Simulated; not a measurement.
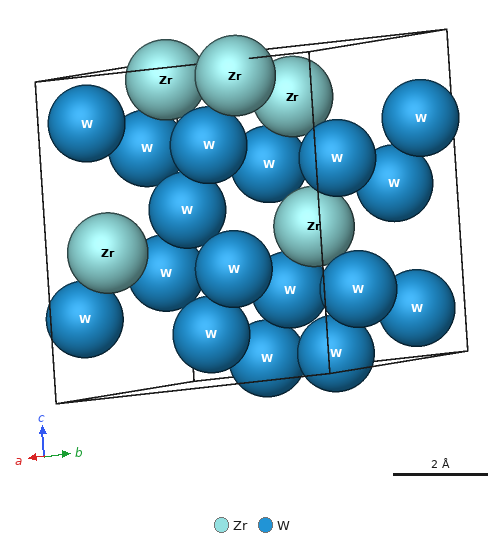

Fig. 1: The structure as given in the input (spheres-only view of the cell of the calculation, seen at an oblique angle). An atom can appear more than once, as a periodic image.

**Run report: ZrW3, geometry relaxation (part 1 of 3)**

- system: ZrW3 (20 atoms in the cell)
- method: DFT PBE, scalar-relativistic, plane waves, PAW, no spin polarisation

The structure was built on a prototype by a generator; it need not be a known phase. It belongs to a series of runs on one base structure; here: elements placed on the hcp lattice with unlike neighbours, relaxed further on a centred mesh.

Input file
```yaml
crystal:
  lattice:
    - [4.9142987474, -2.2953379596, -4.6560624311]
    - [4.8560976832, -2.2780174602, 4.592123938]
    - [-1.6321215092, -6.8664800349, -0.0049685767]
  atoms:
    - { symbol: Zr, position: [0.9486224564, 0.1968347091, 0.4464878735] }
    - { symbol: Zr, position: [0.4519948756, 0.7004805509, 0.4471135871] }
    - { symbol: Zr, position: [0.3540430921, 0.6033529431, 0.8530520151] }
    - { symbol: Zr, position: [0.9483732466, 0.7009962061, 0.9505209153] }
    - { symbol: Zr, position: [0.4522190736, 0.1972635159, 0.9502745365] }
    - { symbol: W, position: [0.1480957994, 0.3980180681, 0.6478064293] }
    - { symbol: W, position: [0.6552602907, 0.9039124939, 0.6548908762] }
    - { symbol: W, position: [0.2420683347, 0.491114219, 0.2555414269] }
    - { symbol: W, position: [0.0463490295, 0.2941685938, 0.0465863642] }
    - { symbol: W, position: [0.8529849154, 0.1024340568, 0.8514117526] }
    - { symbol: W, position: [0.7461949072, 0.9954071831, 0.2453452699] }
    - { symbol: W, position: [0.5526274423, 0.8004584034, 0.0502457456] }
    - { symbol: W, position: [0.0462903738, 0.7968753598, 0.5440169735] }
    - { symbol: W, position: [0.8529620228, 0.6018262344, 0.3520708337] }
    - { symbol: W, position: [0.5489076503, 0.2937866255, 0.5436408464] }
    - { symbol: W, position: [0.3523799466, 0.1025258579, 0.3521909086] }
    - { symbol: W, position: [0.1568398475, 0.903795986, 0.1535610727] }
    - { symbol: W, position: [0.7562718382, 0.4908898318, 0.740733542] }
    - { symbol: W, position: [0.6551304135, 0.4052898504, 0.1536023995] }
    - { symbol: W, position: [0.2418899011, 0.0058874137, 0.7407917067] }
  symmetry: { detect: false }
basis:
  ecutwfc: 420
kpoints:
  mp_grid: { grid: [3, 3, 3] }
hamiltonian:
  xc: pbe
scf:
  occupations: { method: gaussian, width: 0.1 }
  lower_state_search: "off"
output:
  forces: true
  stress: true
  eigenvalues: true
relax:
  adjacent_minimum: "off"
  f_tol: 0.04
  max_steps: 25
  cell: { stress_tol: 0.3 }
```

Run on 4 threads of Arm Neoverse V2, 24 GiB of memory available, shared host.

Launch command:
```bash
dft run input.yaml --threads 4 --pin off --max-ram 9216MiB --backend cpu --events-out ev --progress --plain --runs-dir out
```

Log
```
Engine: dft, aarch64-unknown-linux-gnu
Pseudopotentials: kind: paw
Pseudopotential: Zr, paw, valence charge 12, recommended cutoff 420 eV (normal), Zr.paw
Pseudopotential: W, paw, valence charge 14, recommended cutoff 420 eV (normal), W.paw
Functional definition: PBE
  parameter kappa = 0.804
  parameter beta = 0.06672455060314922
  exchange = pbe_x(kappa = kappa, mu = beta*pi^2/3)
  correlation = pbe_c(beta = beta)
Crystal: 20 atoms, lattice volume = 344.724 Å³
Basis set: ecut = 420 eV, 6717 PW (Γ), exchange–correlation on 96×96×96 points (8 copies of the dense FFT grid, shifted against one another)
Bands: 162, of which v1, the nominal top of the filled ones, is band 135 counted from 1 (134 counted from 0)
Symmetry: 1 space group operations
k-points: 14 of 27 (time reversal used)
Non-local potential: Zr, projectors of the file, l = 0: 3, l = 1: 2, l = 2: 2, l = 3: 2
Non-local potential: W, projectors of the file, l = 0: 3, l = 1: 2, l = 2: 2, l = 3: 1
PAW form: soft (Blöchl's): semilocal exchange-correlation on the pseudo side does not see the compensation charge
PAW one-centre angular grid: Zr, 590 points (default); XC on 64 Gauss nodes
PAW one-centre angular grid: W, 590 points (default); XC on 64 Gauss nodes
Initial density: superposition of atomic densities (neutral atoms: chi_scale 0, normalization atom), corrected by the library's trained network
Initial wavefunctions: pseudopotential atomic-orbital guess
Functional: x = pbe(κ = 0.804, μ = 0.2195149727645171), c = pbe(β = 0.06672455060314922)
SCF iter   1: F=—  HF=-176690.280239 eV  |F-HF|=—  |Δ(HF+E_count)|=         —  Δρ=5.50e-3  dr2=2.46e-1  ethr=1.77e-3  ⟨swp⟩=5.0  Hψ=8500  notcnv=0
preconditioner: auto → Kerker (q_TF=auto, 2.619 Å⁻¹)  [metal: Δε(μ)=0.033 eV  Ē_g=4.423 eV  σ=0.100 eV  W_gap=0.18  n_scr=92 (ndim 8)  ℏωp=21.0 eV  f_vac=0.000  D(μ)=7.25/eV (n_scr^D=46)]
SCF iter   2: F=—  HF=-176690.254853 eV  |F-HF|=—  |Δ(HF+E_count)|=   2.54e-2  Δρ=2.95e-3  dr2=6.79e-2  ethr=9.11e-5  ⟨swp⟩=1.0  Hψ=2618  notcnv=0
SCF iter   3: F=—  HF=-176690.245759 eV  |F-HF|=—  |Δ(HF+E_count)|=   9.09e-3  Δρ=4.26e-4  dr2=8.57e-4  ethr=2.51e-5  ⟨swp⟩=2.0  Hψ=2736  notcnv=0
SCF iter   4: F=—  HF=-176690.245638 eV  |F-HF|=—  |Δ(HF+E_count)|=   1.20e-4  Δρ=6.93e-5  dr2=1.94e-5  ethr=3.17e-7  ⟨swp⟩=2.0  Hψ=2793  notcnv=0
SCF iter   5: F=—  HF=-176690.246430 eV  |F-HF|=—  |Δ(HF+E_count)|=   7.92e-4  Δρ=1.48e-5  dr2=8.88e-7  ethr=7.18e-9  ⟨swp⟩=2.1  Hψ=3719  notcnv=0
SCF iter   6: F=-176690.246430 eV  HF=-176690.246430 eV  |F-HF|=7.83e-9  |Δ(HF+E_count)|=   1.70e-7  Δρ=2.92e-6  dr2=2.60e-8  ethr=3.70e-11  ⟨swp⟩=9.9  Hψ=9129  notcnv=0
SCF 1 converged in 6 iterations: F = -176690.246430 eV  dr2 = 2.60e-8
  greatest PAW one-centre occupation: 1.000 electrons in one spin orbital (limit 2), on the W atom at site 18 (counted from 0), in its partial waves of l = 0
relax step   1: F+E_penalty+E_count = -176690.24642977 eV  Δ(F+E_penalty+E_count) = +0.000e0 eV  max|allowed force component| = 3.204e-1 eV/Å  Δτ_max = 0.0000 Å  P = +0.218 GPa  Ω = 344.724 Å³  (6 SCF iters, dr2 threshold 1.00e-7 eV, accepted)
Crystal: 20 atoms, lattice volume = 344.703 Å³
Basis set: ecut = 420 eV, 6715 PW (Γ), exchange–correlation on 96×96×96 points (8 copies of the dense FFT grid, shifted against one another)
Initial density: handed on by an earlier stage of this run
Initial wavefunctions: those handed on with the density
iter 1 solved again at ethr=3.23e-4 eV; its pass at ethr=3.10e-3 eV (dr2=8.72e-1 eV) is discarded
SCF iter   1: F=—  HF=-176690.062986 eV  |F-HF|=—  |Δ(HF+E_count)|=         —  Δρ=1.25e-2  dr2=8.71e-1  ethr=3.23e-4  ⟨swp⟩=1.0  Hψ=12467  notcnv=0
preconditioner: auto → Kerker (q_TF=auto, 2.619 Å⁻¹)  [metal: Δε(μ)=0.071 eV  Ē_g=4.415 eV  σ=0.100 eV  W_gap=0.35  n_scr=92 (ndim 8)  ℏωp=21.0 eV  f_vac=0.000  D(μ)=8.01/eV (n_scr^D=50)]
SCF iter   2: F=—  HF=-176689.965201 eV  |F-HF|=—  |Δ(HF+E_count)|=   9.78e-2  Δρ=6.97e-3  dr2=2.55e-1  ethr=3.23e-4  ⟨swp⟩=1.0  Hψ=2268  notcnv=0
SCF iter   3: F=—  HF=-176689.922152 eV  |F-HF|=—  |Δ(HF+E_count)|=   4.30e-2  Δρ=8.69e-4  dr2=2.92e-3  ethr=9.44e-5  ⟨swp⟩=2.0  Hψ=2780  notcnv=0
SCF iter   4: F=—  HF=-176689.921753 eV  |F-HF|=—  |Δ(HF+E_count)|=   3.99e-4  Δρ=1.53e-4  dr2=6.58e-5  ethr=1.08e-6  ⟨swp⟩=2.0  Hψ=3035  notcnv=0
SCF iter   5: F=—  HF=-176689.922441 eV  |F-HF|=—  |Δ(HF+E_count)|=   6.88e-4  Δρ=2.37e-5  dr2=1.95e-6  ethr=7.41e-10  ⟨swp⟩=7.6  Hψ=11808  notcnv=0
SCF iter   6: F=-176689.922441 eV  HF=-176689.922441 eV  |F-HF|=1.42e-8  |Δ(HF+E_count)|=   1.73e-7  Δρ=4.73e-6  dr2=6.10e-8  ethr=7.21e-10  ⟨swp⟩=2.0  Hψ=7019  notcnv=0
SCF 2 converged in 6 iterations: F = -176689.922441 eV  dr2 = 6.10e-8
  greatest PAW one-centre occupation: 1.000 electrons in one spin orbital (limit 2), on the W atom at site 6 (counted from 0), in its partial waves of l = 0
relax step   2: F+E_penalty+E_count = -176689.92244120 eV  Δ(F+E_penalty+E_count) = +3.240e-1 eV  max|allowed force component| = 8.571e-1 eV/Å  Δτ_max = 0.1017 Å  P = +0.603 GPa  Ω = 344.703 Å³  energy of the carried Pulay correction = +7.292e-6 eV  (6 SCF iters, dr2 threshold 2.00e-6 eV, rejected (line search))
Crystal: 20 atoms, lattice volume = 344.875 Å³
Basis set: ecut = 420 eV, 6727 PW (Γ), exchange–correlation on 96×96×96 points (8 copies of the dense FFT grid, shifted against one another)
iter 1 solved again at ethr=1.41e-4 eV; its pass at ethr=3.10e-3 eV (dr2=3.80e-1 eV) is discarded
SCF iter   1: F=—  HF=-176690.405920 eV  |F-HF|=—  |Δ(HF+E_count)|=         —  Δρ=8.19e-3  dr2=3.80e-1  ethr=1.41e-4  ⟨swp⟩=1.0  Hψ=12668  notcnv=0
preconditioner: auto → Kerker (q_TF=auto, 2.619 Å⁻¹)  [metal: Δε(μ)=0.007 eV  Ē_g=4.423 eV  σ=0.100 eV  W_gap=0.04  n_scr=92 (ndim 8)  ℏωp=21.0 eV  f_vac=0.000  D(μ)=7.20/eV (n_scr^D=50)]
SCF iter   2: F=—  HF=-176690.367001 eV  |F-HF|=—  |Δ(HF+E_count)|=   3.89e-2  Δρ=4.61e-3  dr2=1.12e-1  ethr=1.41e-4  ⟨swp⟩=1.0  Hψ=2268  notcnv=0
SCF iter   3: F=—  HF=-176690.349931 eV  |F-HF|=—  |Δ(HF+E_count)|=   1.71e-2  Δρ=5.69e-4  dr2=1.18e-3  ethr=4.16e-5  ⟨swp⟩=2.0  Hψ=2787  notcnv=0
SCF iter   4: F=—  HF=-176690.349771 eV  |F-HF|=—  |Δ(HF+E_count)|=   1.60e-4  Δρ=9.26e-5  dr2=2.54e-5  ethr=4.37e-7  ⟨swp⟩=2.0  Hψ=3041  notcnv=0
SCF iter   5: F=—  HF=-176690.349768 eV  |F-HF|=—  |Δ(HF+E_count)|=   2.57e-6  Δρ=1.59e-5  dr2=8.89e-7  ethr=9.41e-9  ⟨swp⟩=2.0  Hψ=3065  notcnv=0
SCF iter   6: F=—  HF=-176690.350543 eV  |F-HF|=—  |Δ(HF+E_count)|=   7.75e-4  Δρ=3.56e-6  dr2=3.91e-8  ethr=3.29e-10  ⟨swp⟩=2.1  Hψ=3915  notcnv=0
SCF iter   7: F=-176690.350543 eV  HF=-176690.350543 eV  |F-HF|=8.73e-11  |Δ(HF+E_count)|=   3.20e-9  Δρ=5.35e-7  dr2=6.58e-10  ethr=2.67e-12  ⟨swp⟩=7.8  Hψ=9399  notcnv=0
SCF 3 converged in 7 iterations: F = -176690.350543 eV  dr2 = 6.58e-10
relax step   3: F+E_penalty+E_count = -176690.35054299 eV  Δ(F+E_penalty+E_count) = -1.041e-1 eV  max|allowed force component| = 6.826e-2 eV/Å  Δτ_max = 0.0323 Å  P = -0.003 GPa  Ω = 344.875 Å³  energy of the carried Pulay correction = -5.220e-5 eV  (7 SCF iters, accepted)
Crystal: 20 atoms, lattice volume = 344.929 Å³
Basis set: ecut = 420 eV, 6721 PW (Γ), exchange–correlation on 96×96×96 points (8 copies of the dense FFT grid, shifted against one another)
iter 1 solved again at ethr=1.17e-6 eV; its pass at ethr=3.10e-3 eV (dr2=3.16e-3 eV) is discarded
SCF iter   1: F=—  HF=-176690.352610 eV  |F-HF|=—  |Δ(HF+E_count)|=         —  Δρ=7.32e-4  dr2=3.31e-3  ethr=1.17e-6  ⟨swp⟩=2.0  Hψ=9605  notcnv=0
preconditioner: auto → Kerker (q_TF=auto, 2.619 Å⁻¹)  [metal: Δε(μ)=0.107 eV  Ē_g=4.419 eV  σ=0.100 eV  W_gap=0.44  n_scr=92 (ndim 8)  ℏωp=21.0 eV  f_vac=0.000  D(μ)=7.02/eV (n_scr^D=44)]
SCF iter   2: F=—  HF=-176690.352287 eV  |F-HF|=—  |Δ(HF+E_count)|=   3.22e-4  Δρ=4.13e-4  dr2=1.05e-3  ethr=1.17e-6  ⟨swp⟩=1.1  Hψ=2269  notcnv=0
SCF iter   3: F=—  HF=-176690.352104 eV  |F-HF|=—  |Δ(HF+E_count)|=   1.83e-4  Δρ=5.04e-5  dr2=2.16e-5  ethr=3.87e-7  ⟨swp⟩=2.1  Hψ=2681  notcnv=0
SCF iter   4: F=—  HF=-176690.352842 eV  |F-HF|=—  |Δ(HF+E_count)|=   7.38e-4  Δρ=1.39e-5  dr2=6.89e-7  ethr=8.00e-9  ⟨swp⟩=2.0  Hψ=2989  notcnv=0
iter 5 did not close the SCF: its close was put off for the readings that it lacked (scf_convergence_deferred on its scf_iter line)
SCF iter   5: F=-176690.352842 eV  HF=-176690.352842 eV  |F-HF|=7.39e-9  |Δ(HF+E_count)|=   1.33e-7  Δρ=2.66e-6  dr2=1.91e-8  ethr=2.55e-10  ⟨swp⟩=2.0  Hψ=3249  notcnv=0
SCF iter   6: F=-176690.352842 eV  HF=-176690.352842 eV  |F-HF|=5.82e-10  |Δ(HF+E_count)|=   2.74e-9  Δρ=5.03e-7  dr2=1.16e-9  ethr=7.06e-12  ⟨swp⟩=3.2  Hψ=6884  notcnv=0
SCF 4 converged in 6 iterations: F = -176690.352842 eV  dr2 = 1.16e-9
  greatest PAW one-centre occupation: 1.000 electrons in one spin orbital (limit 2), on the W atom at site 16 (counted from 0), in its partial waves of l = 0
relax step   4: F+E_penalty+E_count = -176690.35284219 eV  Δ(F+E_penalty+E_count) = -2.299e-3 eV  max|allowed force component| = 1.778e-2 eV/Å  Δτ_max = 0.0073 Å  P = -0.013 GPa  Ω = 344.929 Å³  energy of the carried Pulay correction = -7.093e-5 eV  (6 SCF iters, dr2 threshold 2.91e-7 eV, accepted)
Initial wavefunctions: pseudopotential atomic-orbital guess (no wavefunctions were taken with the density)
iter 1 solved again at ethr=1.42e-8 eV; its pass at ethr=3.10e-3 eV (dr2=3.84e-5 eV) is discarded
SCF iter   1: F=—  HF=-176690.352248 eV  |F-HF|=—  |Δ(HF+E_count)|=         —  Δρ=9.49e-5  dr2=1.26e-6  ethr=1.42e-8  ⟨swp⟩=3.6  Hψ=15324  notcnv=0
preconditioner: auto → Kerker (q_TF=auto, 2.619 Å⁻¹)  [metal: Δε(μ)=0.105 eV  Ē_g=4.419 eV  σ=0.100 eV  W_gap=0.44  n_scr=92 (ndim 8)  ℏωp=21.0 eV  f_vac=0.000  D(μ)=7.04/eV (n_scr^D=44)]
SCF iter   2: F=—  HF=-176690.353037 eV  |F-HF|=—  |Δ(HF+E_count)|=   7.89e-4  Δρ=4.86e-5  dr2=3.36e-7  ethr=4.65e-10  ⟨swp⟩=2.4  Hψ=2806  notcnv=0
iter 3 did not close the SCF: its close was put off for the readings that it lacked (scf_convergence_deferred on its scf_iter line)
SCF iter   3: F=-176690.353049 eV  HF=-176690.353049 eV  |F-HF|=4.37e-10  |Δ(HF+E_count)|=   1.22e-5  Δρ=1.06e-6  dr2=9.97e-10  ethr=1.24e-10  ⟨swp⟩=2.6  Hψ=4221  notcnv=0
iter 4 did not close the SCF: its close was put off for the readings that it lacked (scf_convergence_deferred on its scf_iter line)
SCF iter   4: F=-176690.353049 eV  HF=-176690.353049 eV  |F-HF|=8.73e-11  |Δ(HF+E_count)|=  6.11e-10  Δρ=1.63e-7  dr2=3.28e-11  ethr=1.00e-12  ⟨swp⟩=1.2  Hψ=2405  notcnv=0
iter 5 did not close the SCF: its close was put off for the readings that it lacked (scf_convergence_deferred on its scf_iter line)
SCF iter   5: F=-176690.353049 eV  HF=-176690.353049 eV  |F-HF|=5.82e-11  |Δ(HF+E_count)|=  2.91e-11  Δρ=2.76e-8  dr2=1.94e-12  ethr=1.00e-12  ⟨swp⟩=1.0  Hψ=2268  notcnv=0
iter 6 did not close the SCF: its close was put off for the readings that it lacked (scf_convergence_deferred on its scf_iter line)
SCF iter   6: F=-176690.353049 eV  HF=-176690.353049 eV  |F-HF|=2.91e-11  |Δ(HF+E_count)|=  2.91e-11  Δρ=6.06e-9  dr2=2.07e-13  ethr=1.00e-12  ⟨swp⟩=1.0  Hψ=2268  notcnv=0
SCF iter   7: F=-176690.353049 eV  HF=-176690.353049 eV  |F-HF|=0.00e0  |Δ(HF+E_count)|=    0.00e0  Δρ=1.01e-9  dr2=4.96e-15  ethr=1.00e-12  ⟨swp⟩=7.9  Hψ=5083  notcnv=0
SCF 5 converged in 7 iterations: F = -176690.353049 eV  dr2 = 4.96e-15
relax step   5: F+E_penalty+E_count = -176690.35304900 eV  Δ(F+E_penalty+E_count) = -2.068e-4 eV  max|allowed force component| = 1.777e-2 eV/Å  Δτ_max = 0.0000 Å  P = -0.014 GPa  Ω = 344.929 Å³  stress off target by 5.77e-2 GPa  SCF on the basis re-selected at this cell (its energy is not comparable with the rows above)  (7 SCF iters)
```

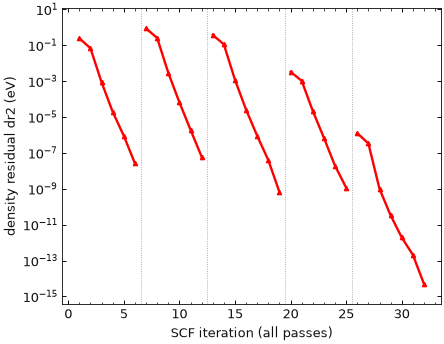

Fig. 2: Convergence of the self-consistent field: density residual dr2 against the SCF iteration. The dotted lines part the SCF passes of the relaxation: geometry steps, rejected trials and re-solves on a re-selected basis. The 5 passes take 6 to 7 iterations each, 32 in all.

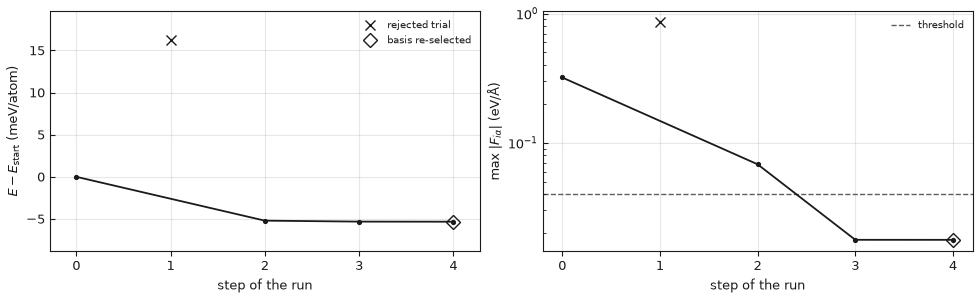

Fig. 3: Progress of the relaxation, step by step (the first geometry is step 0 here and step 1 in the log).

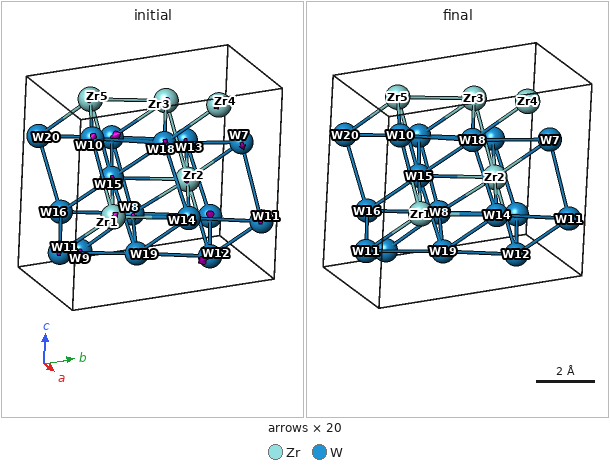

Fig. 4: Before (left) and after (right) the relaxation, at one scale (ball-and-stick view of the cell of the calculation, seen slightly off an axis). The pink arrows give the displacements (without the part carried along by the change of the cell), magnified 20 times. The largest move relative to the cell is that of W12, 0.035 Å. Largest moves by element: W 0.035 Å, Zr 0.014 Å. The volume changes by +0.1 %, with a 7.148 → 7.108 Å (−0.6 %), b 7.061 → 7.107 Å (+0.6 %), c 7.058 → 7.107 Å (+0.7 %), α 81.1° → 80.2°, β 81.1° → 80.2°, γ 81.2° → 80.2°. Among the contacts that change: W11–W12 2.731 → 2.798 Å, Zr1–W11 2.831 → 2.894 Å, W14–W19 2.774 → 2.835 Å, W6–W15 2.858 → 2.802 Å. The space group (tolerance 0.01 Å) goes from Cm (No. 8) to R3m (No. 160). After 3 geometry steps the energy has fallen by 5.3 meV per atom. Largest force component: 0.32 eV/Å at the start, 0.018 eV/Å at the end. The pressure goes from 0.22 to −0.01 GPa. The line search rejected the trial step at point 1 (counted from 0) and went back. A last SCF at the same geometry on a re-selected plane-wave basis shifts the energy by next to nothing (0.0 meV per atom). (Atoms are counted from 1 in the order of the input.)

```
basis re-selected at this cell: Δ(F+E_penalty+E_count) = -2.068e-4 eV, ΔP = -0.001 GPa vs the last step (what re-selecting the basis moved, of the pressure what is left beyond the Pulay correction that the steps carried, after the strain that the cell walked since its last selection, with what the two solves' SCF thresholds leave and, on support functions, any second-order correction that the steps lacked; it is no measure of the basis error at this ecutwfc). This SCF's stress stands 5.77e-2 GPa from its target on what of the cell is left free (relax.cell.stress_tol is 3.00e-1 GPa) and its largest allowed force component is 1.78e-2 eV/Å (relax.f_tol is 4.00e-2 eV/Å): within both
SCF converged after 7 iterations
Free energy (F): -176690.353049 eV
Harris-Foulkes:  -176690.353049 eV  (|F-HF|=0.00e0)
Internal energy: -176690.317842 eV  (E = F + TS)
E sigma→0 (E₀):  -176690.335446 eV
Entropy (-TS):   -0.035207 eV (-1.760 meV/atom)
Fermi energy:    19.839302 eV
--- Per-component energies (eV) ---
  E_band       = -1781.138103
  E_kinetic    = 8417.064142
  E_local      = -12507.995120  (includes V_loc(G=0)·N_el)
  E_nonlocal   = 415.930417
  E_hartree    = 4353.773207
  E_xc         = -4811.839978
  E_vxc        = -4536.580195  (∫ρ·V_xc dr)
  E_paw        = -143208.122469  (= ΣΔE_a)
  E_vpaw       = -2277.102978  (= ΣTr[D̂ρ^β])
  E_aug_tail   = -0.000784  (compensation charges beyond the density's cutoff)
  E_ewald      = -29349.127258
  E_smearing   = -0.035207  (= −TS)
  E_closure    = 0.000000  (closes the sum)
  Σ components = -176690.353049   (vs F -176690.353049, Δ=0.00e0)
--- Forces (eV/Å), atoms counted from 1 ---
  atom   1  Zr    -0.00769754     0.01107629    -0.00160208
  atom   2  Zr     0.00389178     0.00225946    -0.00100828
  atom   3  Zr    -0.00740754     0.01410337    -0.00322217
  atom   4  Zr    -0.00066326    -0.00216898     0.00380272
  atom   5  Zr    -0.00131397    -0.00075554    -0.00439197
  atom   6  W      0.00436781    -0.00741969     0.00027599
  atom   7  W      0.00303676    -0.00175222     0.00085722
  atom   8  W      0.00019702     0.00057652     0.00063299
  atom   9  W      0.01040889    -0.01343235     0.00006771
  atom  10  W     -0.00771242     0.01438335     0.00087673
  atom  11  W     -0.00515937     0.00838515    -0.00143361
  atom  12  W      0.01206634    -0.01777224     0.00045359
  atom  13  W      0.00977265    -0.01349212    -0.00016089
  atom  14  W     -0.01082372     0.01209510    -0.00152264
  atom  15  W      0.00779365    -0.01224171     0.00201737
  atom  16  W     -0.01006975     0.01266242     0.00147759
  atom  17  W     -0.00028848    -0.00294287     0.00380030
  atom  18  W     -0.00055621     0.00080437     0.00011930
  atom  19  W      0.00080778    -0.00372813    -0.00089385
  atom  20  W     -0.00065044    -0.00064015    -0.00014600
  max |Σ_I F_I| component: 5.11e-8 eV/Å
--- Stress (GPa, compression-positive) ---
       -0.008861      -0.014458       0.023496
       -0.014458       0.008616       0.009786
        0.023496       0.009786      -0.041942
  P = ⅓ Tr σ = -0.0141 GPa (-0.141 kbar)
--- Band table (eV; the first three rows and the last of 14) ---
```

Run time: the PBE cell relaxation behind this (20 atoms in its input) took 2.3 min on 4 threads of Arm Neoverse V2. The machine was shared, and the program was a development build.
